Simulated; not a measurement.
# C2H3N: composite energy at a relaxed geometry in Python

Aim: a composite energy at a relaxed geometry, for C2H3N, run from a script.

Computed with the Python package of the program. The levels of theory stand in the script.

**1. Starting point**

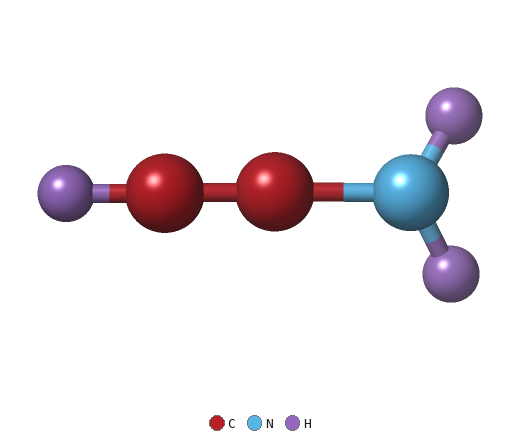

The starting structure, viewed from a chosen angle; carbon red, nitrogen blue, hydrogen purple.

No structure file is read: the coordinates are typed or built in the script.

**2. The code**

The input, c2h3n.py:

```python
# -*- coding: utf-8 -*-
"""Relax C2H3N cheaply, then refine its energy."""

import dft as az
import numpy as np

BASIS_SET = "def2-SVP"
FUNCTIONAL = "r2SCAN"

geometry_ang = [
    ("C", (-1.1828, -0.5243, -0.709)),
    ("C", (-0.2423, -0.2101, -0.1077)),
    ("N", (0.937, 0.1242, 0.627)),
    ("H", (-2.0385, -0.7175, -1.2675)),
    ("H", (1.7438, 0.4321, 0.0396)),
    ("H", (0.8248, 0.8316, 1.3714)),
]
c2h3n = az.Crystal.molecule()
for symbol, xyz in geometry_ang:
    c2h3n = c2h3n.atom(symbol, xyz)

model = (
    c2h3n.calculation()
    .basis(gaussian=BASIS_SET)
    .functional(FUNCTIONAL)
    .scf(lower_state_search="light")
)
symbols = [site.symbol for site in c2h3n.cartesian_sites]
start = np.array([site.position_ang for site in c2h3n.cartesian_sites], dtype=float)
rep = model.relax(force_tolerance=0.01).run(threads=1).report
end = np.array(rep["positions_ang"])
print("final positions (A) and the move of each atom")
for symbol, xyz, old in zip(symbols, end, start):
    print(f"{symbol:2s} {xyz[0]:10.5f} {xyz[1]:10.5f} {xyz[2]:10.5f}   {np.linalg.norm(xyz - old):7.4f}")

minimum = az.Crystal.molecule()
for symbol, place in zip(symbols, end):
    minimum = minimum.atom(symbol, place.tolist())
at_minimum = minimum.calculation()
# MP2 extrapolated to the basis limit, plus the small-basis difference CCSD(T) - MP2
level = lambda method, basis: at_minimum.basis(gaussian=basis).correlation(method).run(threads=1).report
small, large, cluster = level("mp2", "cc-pVDZ"), level("mp2", "cc-pVTZ"), level("ccsd_t", "cc-pVDZ")
corr = lambda each: (each["free_energy_ev"] - each["reference_energy_ev"]) / 27.211386246
mp2_limit = (27 * corr(large) - 8 * corr(small)) / 19
pieces = {"HF / cc-pVTZ": large["reference_energy_ev"] / 27.211386246, "MP2 correlation, DZ-TZ limit": mp2_limit, "CCSD(T) - MP2 / cc-pVDZ": corr(cluster) - corr(small)}
for name, value in pieces.items():
    print(f"{name:32s} {value:14.6f} Ha")
print(f"{'sum':32s} {sum(pieces.values()):14.6f} Ha")
print("T1 diagnostic", round(cluster["correlation"]["coupled_cluster"]["t1_diagnostic"], 4))
```

**3. Launch**

On the command line:

```console
$ python c2h3n.py
```

What it wrote:

```text
final positions (A) and the move of each atom
C    -1.17898   -0.47836   -0.71421    0.0464
C    -0.17985   -0.15468   -0.09783    0.0841
N     0.92891    0.14661    0.60365    0.0334
H    -2.05830   -0.76822   -1.25516    0.0558
H     1.74042    0.39488    0.04349    0.0376
H     0.78979    0.79577    1.37385    0.0501
HF / cc-pVTZ                        -131.899617 Ha
MP2 correlation, DZ-TZ limit          -0.559217 Ha
CCSD(T) - MP2 / cc-pVDZ               -0.038218 Ha
sum                                 -132.497053 Ha
T1 diagnostic 0.0125
```

Run time: 25 s. Hardware: 1 thread of Intel Xeon Platinum 8259CL at 2.50GHz (Skylake/Cascade Lake), shared host; peak memory 0.25 GiB.

A comment line of the script is reworded here; the code is as run.

**4. How the relaxation of run 0 went**

Relaxation path:

| step | energy from step 1 (eV) | largest force component (eV/Å) |
| --- | --- | --- |
| 1 | 0.0000 | 8.1839 |
| 2 | -0.3646 | 0.6619 |
| 3 | -0.3842 | 0.2042 |
| 4 | -0.3906 | 0.0594 |
| 5 | -0.3917 | 0.0128 |
| 6 | -0.3917 | 0.0203 |
| 7 | -0.3917 | 0.0021 |

Step 1 is the start.

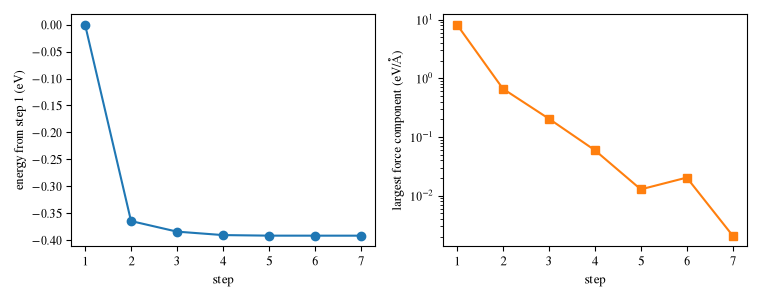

Energy and largest force along the relaxation.

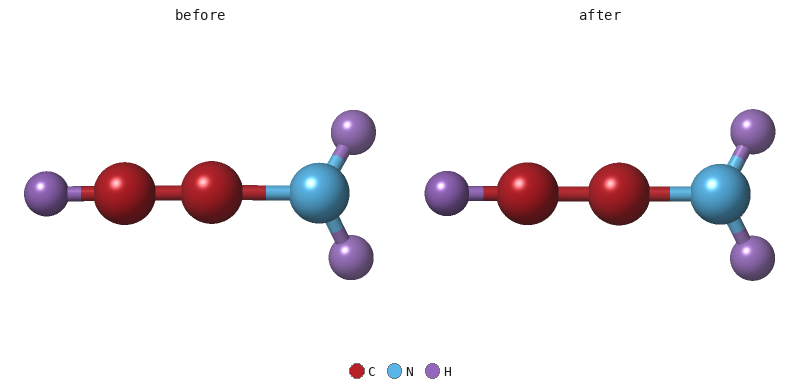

The structure before (left) and after (right) the relaxation, drawn at the same scale.

Before: Bond lengths: C1–C2 1.160 Å, C2–N3 1.429 Å, C1–H4 1.040 Å, N3–H5 1.044 Å, N3–H6 1.033 Å. Angles: C1–C2–N3 177.7°, C2–C1–H4 175.0°, C2–N3–H5 114.7°, C2–N3–H6 116.2°, H5–N3–H6 106.7°.

After: Bond lengths: C1–C2 1.218 Å, C2–N3 1.346 Å, C1–H4 1.072 Å, N3–H5 1.017 Å, N3–H6 1.017 Å. Angles: C1–C2–N3 177.4°, C2–C1–H4 179.7°, C2–N3–H5 115.1°, C2–N3–H6 115.1°, H5–N3–H6 111.8°.

Run 0 is this relaxation; the runs after it count from 1.

**5. The runs side by side**

From the records of these 3 runs:

| run | basis | method | energy (eV) | iterations in all | CPU time (s) |
| --- | --- | --- | --- | --- | --- |
| 1 | cc-pVDZ | mp2 | -3599.5870 | 11 | 0.75 |
| 2 | cc-pVTZ | mp2 | -3603.2819 | 11 | 2.4 |
| 3 | cc-pVDZ | ccsd_t | -3600.6270 | 17 | 1.9 |

**6. Results**

```
        quantity           value
   T1 diagnostic          0.0125
composite energy  -132.497053 Ha
   runs compared               3
```

What this shows: All 3 runs converged, in 11 to 17 cycles. A T1 diagnostic under about 0.02 supports a single-reference treatment, as here. Run 0: After 6 moves the largest shift is 0.084 Å, of atom 2 (C). Reading the output:
- The sum leaves out core correlation, relativity, the Hartree-Fock basis error and zero-point energy; a DZ-TZ extrapolation is rough.
- Inner cores stay frozen, so this is valence correlation.
- An extrapolation from small basis sets is rough.
